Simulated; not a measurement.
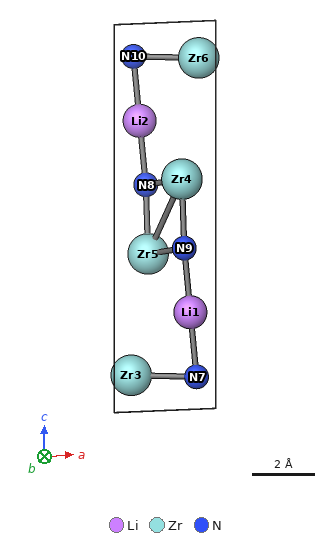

*The starting structure (ball-and-stick view of the cell of the calculation, along the b axis; atoms are numbered from 1 in the order of the input).*

## LiZr₂N₂: geometry relaxation (part 1 of 2)

System: LiZr₂N₂ (10 atoms in the cell).
Method: DFT PBE, scalar-relativistic, plane waves, PAW.

The structure was made by a generator, so it may or may not be a known phase. The run did not end well. Figures and captions count atoms from 1; the log counts them from 0 in places.

Input:
```yaml
crystal:
  lattice:
    - [1.4489097043, 3.2358660751, 0.011912959]
    - [3.5144973722, -0.1367332215, -0.4993999903]
    - [-0.8123800819, 1.3139575312, -12.5377244329]
  atoms:
    - { symbol: Li, position: [0.7503146154, 0.2497903002, 0.2505118873] }
    - { symbol: Li, position: [0.2494608326, 0.7502691111, 0.7495284706] }
    - { symbol: Zr, position: [0.1670883225, 0.6650086586, 0.0944688885] }
    - { symbol: Zr, position: [0.6668305292, 0.1645551489, 0.5946222071] }
    - { symbol: Zr, position: [0.3334878528, 0.8339576548, 0.4055856803] }
    - { symbol: Zr, position: [0.8326242025, 0.3363470663, 0.9053542968] }
    - { symbol: "N", position: [0.8111416406, 0.303875335, 0.0835179961] }
    - { symbol: "N", position: [0.3104879553, 0.802991148, 0.5839903139] }
    - { symbol: "N", position: [0.6899550711, 0.1954730684, 0.4163386204] }
    - { symbol: "N", position: [0.1886089779, 0.6977325087, 0.9160816389] }
basis:
  ecutwfc: 420
kpoints:
  mp_grid: { grid: [6, 6, 2] }
hamiltonian:
  xc: pbe
scf:
  occupations: { method: gaussian, width: 0.1 }
  lower_state_search: "off"
output:
  forces: true
  stress: true
  eigenvalues: true
relax:
  adjacent_minimum: "off"
  f_tol: 0.04
  max_steps: 70
  cell: { stress_tol: 0.4 }
```

Launch command:
```bash
dft run input.yaml --threads 1 --pin off --max-ram 2560MiB --backend cpu --events-out ev --progress --plain --runs-dir out
```

What the program printed:
```
Engine: dft, aarch64-unknown-linux-gnu
Pseudopotentials: kind: paw
Pseudopotential: Li, paw, valence charge 3, recommended cutoff 420 eV (normal), Li.paw
Pseudopotential: Zr, paw, valence charge 12, recommended cutoff 420 eV (normal), Zr.paw
Pseudopotential: N, paw, valence charge 5, recommended cutoff 420 eV (normal), N.paw
Functional definition: PBE
  parameter kappa = 0.804
  parameter beta = 0.06672455060314922
  exchange = pbe_x(kappa = kappa, mu = beta*pi^2/3)
  correlation = pbe_c(beta = beta)
Crystal: 10 atoms, lattice volume = 147.386 Å³
Basis set: ecut = 420 eV, 2855 PW (Γ), exchange–correlation on 48×48×180 points (8 copies of the dense FFT grid, shifted against one another)
Bands: 47, of which v1, the nominal top of the filled ones, is band 37 counted from 1 (36 counted from 0)
Symmetry: 1 space group operations
Space group: P1 (ITA 1), of the structure as read, at distance tolerance 5.3e-5 Å
k-points: 40 of 72 (time reversal used)
Non-local potential: Li, projectors of the file, l = 0: 3, l = 1: 2, l = 2: 1
Non-local potential: Zr, projectors of the file, l = 0: 3, l = 1: 2, l = 2: 2, l = 3: 2
Non-local potential: N, projectors of the file, l = 0: 2, l = 1: 2, l = 2: 1
PAW form: soft (Blöchl's): semilocal exchange-correlation on the pseudo side does not see the compensation charge
PAW one-centre angular grid: Li, 110 points (default); XC on 64 Gauss nodes
PAW one-centre angular grid: Zr, 590 points (default); XC on 64 Gauss nodes
PAW one-centre angular grid: N, 110 points (default); XC on 64 Gauss nodes
Initial density: superposition of atomic densities (neutral atoms: chi_scale 0, normalization atom), corrected by the library's trained network
Initial wavefunctions: pseudopotential atomic-orbital guess
Functional: x = pbe(κ = 0.804, μ = 0.2195149727645171), c = pbe(β = 0.06672455060314922)
SCF iter   1: F=—  HF=-18691.888566 eV  |F-HF|=—  |Δ(HF+E_count)|=         —  Δρ=8.30e-3  dr2=2.38e-1  ethr=1.77e-3  ⟨swp⟩=5.8  Hψ=7511  notcnv=0
preconditioner: auto → Kerker (q_TF=auto, 2.432 Å⁻¹)  [metal: Δε(μ)=0.021 eV  Ē_g=7.963 eV  σ=0.100 eV  W_gap=0.12  n_scr=40 (ndim 8)  ℏωp=18.9 eV  f_vac=0.000  D(μ)=3.88/eV (n_scr^D=28)]
SCF iter   2: F=—  HF=-18691.856240 eV  |F-HF|=—  |Δ(HF+E_count)|=   3.23e-2  Δρ=3.92e-3  dr2=9.08e-2  ethr=3.22e-4  ⟨swp⟩=1.4  Hψ=2280  notcnv=0  defer=2
SCF iter   3: F=—  HF=-18691.844712 eV  |F-HF|=—  |Δ(HF+E_count)|=   1.15e-2  Δρ=2.10e-3  dr2=3.06e-2  ethr=1.23e-4  ⟨swp⟩=1.8  Hψ=1793  notcnv=0  defer=2
SCF iter   4: F=—  HF=-18691.838944 eV  |F-HF|=—  |Δ(HF+E_count)|=   5.77e-3  Δρ=6.68e-4  dr2=8.31e-4  ethr=4.13e-5  ⟨swp⟩=2.0  Hψ=2321  notcnv=0  defer=2
SCF iter   5: F=—  HF=-18691.838760 eV  |F-HF|=—  |Δ(HF+E_count)|=   1.85e-4  Δρ=1.58e-4  dr2=1.20e-4  ethr=1.12e-6  ⟨swp⟩=2.9  Hψ=3253  notcnv=0  defer=2
SCF iter   6: F=—  HF=-18691.838744 eV  |F-HF|=—  |Δ(HF+E_count)|=   1.56e-5  Δρ=6.51e-5  dr2=1.09e-5  ethr=1.62e-7  ⟨swp⟩=2.0  Hψ=2323  notcnv=0  defer=2
SCF iter   7: F=—  HF=-18691.838732 eV  |F-HF|=—  |Δ(HF+E_count)|=   1.20e-5  Δρ=4.52e-5  dr2=3.59e-6  ethr=1.48e-8  ⟨swp⟩=2.0  Hψ=3181  notcnv=0  defer=140
SCF iter   8: F=—  HF=-18691.838731 eV  |F-HF|=—  |Δ(HF+E_count)|=   5.97e-7  Δρ=9.95e-6  dr2=1.71e-7  ethr=4.86e-9  ⟨swp⟩=2.0  Hψ=2477  notcnv=0  defer=147
SCF iter   9: F=-18691.838732 eV  HF=-18691.838732 eV  |F-HF|=1.46e-10  |Δ(HF+E_count)|=   2.92e-8  Δρ=2.14e-6  dr2=7.84e-9  ethr=1.35e-10  ⟨swp⟩=9.3  Hψ=6735  notcnv=0
SCF 1 converged in 9 iterations: F = -18691.838732 eV  dr2 = 7.84e-9
  greatest PAW one-centre occupation: 1.000 electrons in one spin orbital (limit 2), on the Li atom at site 1 (counted from 0), in its partial waves of l = 0
relax step   1: F+E_penalty+E_count = -18691.83873152 eV  Δ(F+E_penalty+E_count) = +0.000e0 eV  max|allowed force component| = 1.954e-1 eV/Å  Δτ_max = 0.0000 Å  P = +0.139 GPa  Ω = 147.386 Å³  (9 SCF iters, dr2 threshold 1.00e-7 eV, accepted)
Crystal: 10 atoms, lattice volume = 148.983 Å³
Basis set: ecut = 420 eV, 2879 PW (Γ), exchange–correlation on 48×48×180 points (8 copies of the dense FFT grid, shifted against one another)
Initial density: handed on by an earlier stage of this run
Initial wavefunctions: those handed on with the density
iter 1 solved again at ethr=1.43e-4 eV; its pass at ethr=3.10e-3 eV (dr2=1.06e-1 eV) is discarded
SCF iter   1: F=—  HF=-18691.866703 eV  |F-HF|=—  |Δ(HF+E_count)|=         —  Δρ=5.00e-3  dr2=1.04e-1  ethr=1.43e-4  ⟨swp⟩=1.1  Hψ=8843  notcnv=0
preconditioner: auto → Kerker (q_TF=auto, 2.428 Å⁻¹)  [metal: Δε(μ)=0.027 eV  Ē_g=8.060 eV  σ=0.100 eV  W_gap=0.15  n_scr=40 (ndim 8)  ℏωp=18.8 eV  f_vac=0.000  D(μ)=5.29/eV (n_scr^D=50)]
SCF iter   2: F=—  HF=-18691.855150 eV  |F-HF|=—  |Δ(HF+E_count)|=   1.16e-2  Δρ=2.84e-3  dr2=4.52e-2  ethr=1.41e-4  ⟨swp⟩=1.0  Hψ=1880  notcnv=0
SCF iter   3: F=—  HF=-18691.847247 eV  |F-HF|=—  |Δ(HF+E_count)|=   7.90e-3  Δρ=1.26e-3  dr2=3.08e-3  ethr=6.10e-5  ⟨swp⟩=2.0  Hψ=2468  notcnv=0
SCF iter   4: F=—  HF=-18691.846633 eV  |F-HF|=—  |Δ(HF+E_count)|=   6.14e-4  Δρ=4.14e-4  dr2=4.54e-4  ethr=4.17e-6  ⟨swp⟩=2.0  Hψ=2610  notcnv=0
SCF iter   5: F=—  HF=-18691.846570 eV  |F-HF|=—  |Δ(HF+E_count)|=   6.31e-5  Δρ=1.03e-4  dr2=2.63e-5  ethr=6.13e-7  ⟨swp⟩=2.0  Hψ=2448  notcnv=0
SCF iter   6: F=—  HF=-18691.846568 eV  |F-HF|=—  |Δ(HF+E_count)|=   1.65e-6  Δρ=2.56e-5  dr2=1.42e-6  ethr=3.55e-8  ⟨swp⟩=2.5  Hψ=2529  notcnv=0
SCF iter   7: F=-18691.846569 eV  HF=-18691.846569 eV  |F-HF|=5.77e-8  |Δ(HF+E_count)|=   1.62e-7  Δρ=9.68e-6  dr2=1.85e-7  ethr=1.35e-9  ⟨swp⟩=6.9  Hψ=6878  notcnv=0
SCF 2 converged in 7 iterations: F = -18691.846569 eV  dr2 = 1.85e-7
relax step   2: F+E_penalty+E_count = -18691.84656852 eV  Δ(F+E_penalty+E_count) = -7.837e-3 eV  max|allowed force component| = 1.625e-1 eV/Å  Δτ_max = 0.0399 Å  P = -0.159 GPa  Ω = 148.983 Å³  energy of the carried Pulay correction = -2.499e-3 eV  (7 SCF iters, dr2 threshold 1.00e-6 eV, accepted)
Crystal: 10 atoms, lattice volume = 148.018 Å³
Basis set: ecut = 420 eV, 2859 PW (Γ), exchange–correlation on 48×48×180 points (8 copies of the dense FFT grid, shifted against one another)
iter 1 solved again at ethr=4.96e-5 eV; its pass at ethr=3.10e-3 eV (dr2=3.67e-2 eV) is discarded
SCF iter   1: F=—  HF=-18691.865387 eV  |F-HF|=—  |Δ(HF+E_count)|=         —  Δρ=2.80e-3  dr2=3.69e-2  ethr=4.96e-5  ⟨swp⟩=1.1  Hψ=8225  notcnv=0
preconditioner: auto → Kerker (q_TF=auto, 2.431 Å⁻¹)  [metal: Δε(μ)=0.008 eV  Ē_g=8.055 eV  σ=0.100 eV  W_gap=0.04  n_scr=40 (ndim 8)  ℏωp=18.8 eV  f_vac=0.000  D(μ)=4.76/eV (n_scr^D=40)]
SCF iter   2: F=—  HF=-18691.861535 eV  |F-HF|=—  |Δ(HF+E_count)|=   3.85e-3  Δρ=1.50e-3  dr2=1.43e-2  ethr=4.96e-5  ⟨swp⟩=1.0  Hψ=1880  notcnv=0
SCF iter   3: F=—  HF=-18691.859434 eV  |F-HF|=—  |Δ(HF+E_count)|=   2.10e-3  Δρ=9.80e-4  dr2=2.45e-3  ethr=1.93e-5  ⟨swp⟩=2.0  Hψ=2451  notcnv=0
SCF iter   4: F=—  HF=-18691.858950 eV  |F-HF|=—  |Δ(HF+E_count)|=   4.84e-4  Δρ=2.52e-4  dr2=2.28e-4  ethr=3.31e-6  ⟨swp⟩=2.0  Hψ=2588  notcnv=0
SCF iter   5: F=—  HF=-18691.858939 eV  |F-HF|=—  |Δ(HF+E_count)|=   1.13e-5  Δρ=7.03e-5  dr2=1.24e-5  ethr=3.08e-7  ⟨swp⟩=2.0  Hψ=2455  notcnv=0
SCF iter   6: F=-18691.858938 eV  HF=-18691.858938 eV  |F-HF|=4.15e-8  |Δ(HF+E_count)|=   8.05e-7  Δρ=1.75e-5  dr2=6.63e-7  ethr=1.35e-9  ⟨swp⟩=6.6  Hψ=8254  notcnv=0
SCF 3 converged in 6 iterations: F = -18691.858938 eV  dr2 = 6.63e-7
relax step   3: F+E_penalty+E_count = -18691.85893792 eV  Δ(F+E_penalty+E_count) = -1.237e-2 eV  max|allowed force component| = 3.907e-2 eV/Å  Δτ_max = 0.0228 Å  P = +0.211 GPa  Ω = 148.018 Å³  energy of the carried Pulay correction = -9.920e-4 eV  (6 SCF iters, dr2 threshold 1.00e-6 eV, accepted)
Crystal: 10 atoms, lattice volume = 148.140 Å³
Basis set: ecut = 420 eV, 2857 PW (Γ), exchange–correlation on 48×48×180 points (8 copies of the dense FFT grid, shifted against one another)
iter 1 solved again at ethr=1.33e-5 eV; its pass at ethr=3.10e-3 eV (dr2=9.82e-3 eV) is discarded
SCF iter   1: F=—  HF=-18691.861433 eV  |F-HF|=—  |Δ(HF+E_count)|=         —  Δρ=1.94e-3  dr2=9.76e-3  ethr=1.33e-5  ⟨swp⟩=1.4  Hψ=8640  notcnv=0
preconditioner: auto → Kerker (q_TF=auto, 2.430 Å⁻¹)  [metal: Δε(μ)=0.021 eV  Ē_g=8.032 eV  σ=0.100 eV  W_gap=0.12  n_scr=42 (ndim 8)  ℏωp=18.8 eV  f_vac=0.000  D(μ)=4.50/eV (n_scr^D=36)]
SCF iter   2: F=—  HF=-18691.860372 eV  |F-HF|=—  |Δ(HF+E_count)|=   1.06e-3  Δρ=1.08e-3  dr2=4.17e-3  ethr=1.32e-5  ⟨swp⟩=1.0  Hψ=1880  notcnv=0
SCF iter   3: F=—  HF=-18691.859710 eV  |F-HF|=—  |Δ(HF+E_count)|=   6.62e-4  Δρ=5.53e-4  dr2=6.93e-4  ethr=5.64e-6  ⟨swp⟩=2.0  Hψ=2478  notcnv=0
SCF iter   4: F=—  HF=-18691.859647 eV  |F-HF|=—  |Δ(HF+E_count)|=   6.28e-5  Δρ=1.65e-4  dr2=7.87e-5  ethr=9.37e-7  ⟨swp⟩=2.0  Hψ=2612  notcnv=0
SCF iter   5: F=—  HF=-18691.859629 eV  |F-HF|=—  |Δ(HF+E_count)|=   1.80e-5  Δρ=4.21e-5  dr2=3.19e-6  ethr=1.06e-7  ⟨swp⟩=2.1  Hψ=2487  notcnv=0
SCF iter   6: F=-18691.859629 eV  HF=-18691.859629 eV  |F-HF|=6.08e-9  |Δ(HF+E_count)|=   6.60e-8  Δρ=1.10e-5  dr2=2.33e-7  ethr=9.39e-10  ⟨swp⟩=7.2  Hψ=8294  notcnv=0
SCF 4 converged in 6 iterations: F = -18691.859629 eV  dr2 = 2.33e-7
relax step   4: F+E_penalty+E_count = -18691.85962901 eV  Δ(F+E_penalty+E_count) = -6.911e-4 eV  max|allowed force component| = 3.712e-2 eV/Å  Δτ_max = 0.0173 Å  P = -0.077 GPa  Ω = 148.140 Å³  energy of the carried Pulay correction = -1.183e-3 eV  (6 SCF iters, dr2 threshold 6.94e-7 eV, accepted)
```

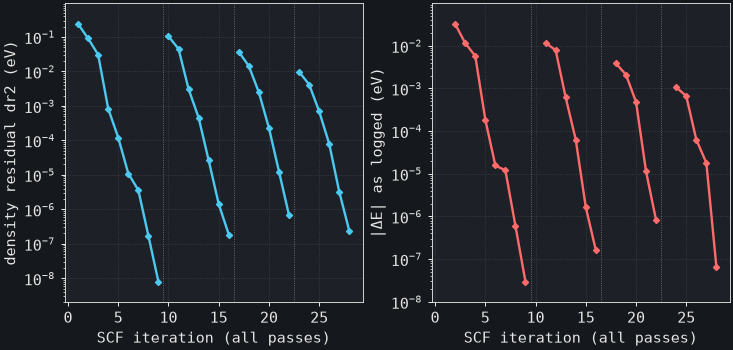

*Convergence of the self-consistent field: density residual dr2 and size of the energy change against the SCF iteration. The dotted lines part the SCF passes of the relaxation: geometry steps, rejected trials and re-solves on a re-selected basis.*

The passes take 9, 7, 6 and 6 iterations.

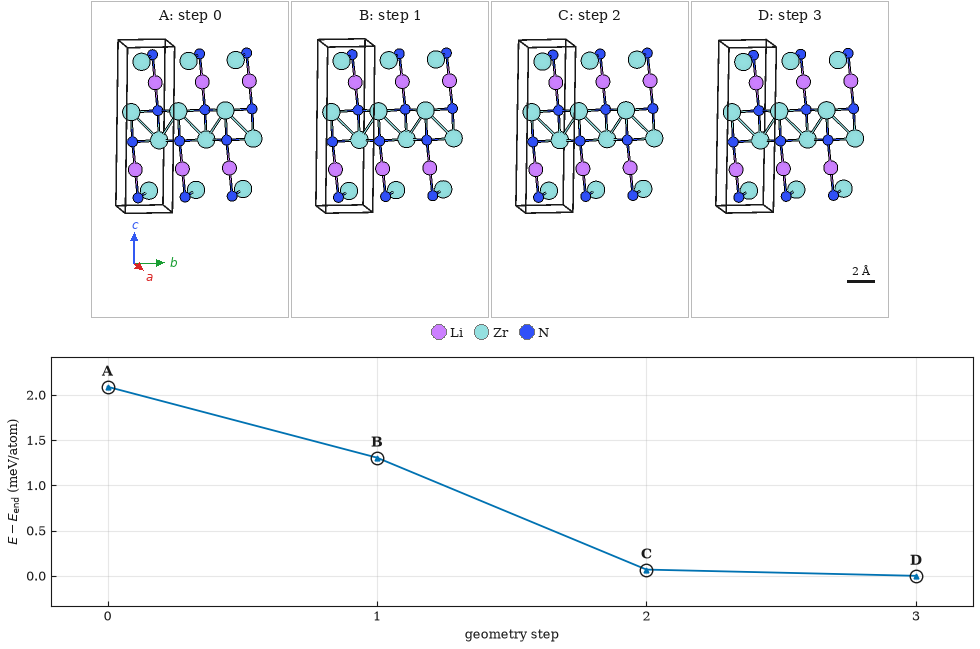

*Frames of the relaxation (ball-and-stick view of the cell of the calculation, repeated 1 × 3 × 1, seen slightly off an axis) above the curves, on which the letters mark them (the first geometry is step 0 here and step 1 in the log).*

Run time: the PBE cell relaxation behind this (10 atoms in its input) was stopped at its time limit after 2 min of wall time on one thread of Arm Neoverse V1, with a peak memory of 0.48 GiB. The host was shared with other jobs. The program was a development build.
